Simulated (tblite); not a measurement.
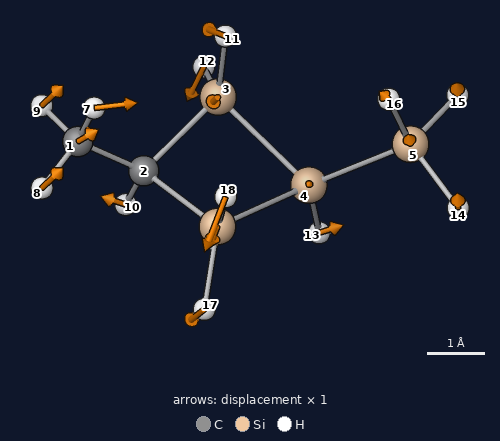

A relaxation of C2H12Si4. The starting structure is drawn; orange arrows show the displacements, at their true length. The two geometries are superimposed by the best rigid fit.

The picture is a ball-and-stick view, seen at a tilt.

Computed with GFN2-xTB geometry optimisation, gas phase in tblite 0.8.0. 

Which element moves most?

Answer. Hydrogen: up to 1.10 Å, against 0.56 Å for carbon.

Describe the change and its energy.

Answer. The largest moves after the best rigid fit, 1.10 Å, are those of H atoms. Largest moves by element: H 1.10 Å, C 0.56 Å, Si 0.53 Å. Among the contacts that change: Si–Si 2.243 → 2.354 Å, Si–Si 2.267 → 2.354 Å, Si–Si 2.237 → 2.314 Å, C–C 1.502 → 1.526 Å. Bond angles that change, for instance: Si–Si–H 119.3° → 107.1°, Si–C–Si 91.5° → 103.1°, Si–Si–Si 112.3° → 121.6°. Among other motions, torsion angles change about C–Si by about 35°, C–Si by about 35°, Si–Si by about 25°. Over 108 geometry steps the energy falls by 14.3 kcal/mol. Cost: 3.6 s on 1 thread of Intel(R) Xeon(R) Processor @ 2.50GHz (shared host).
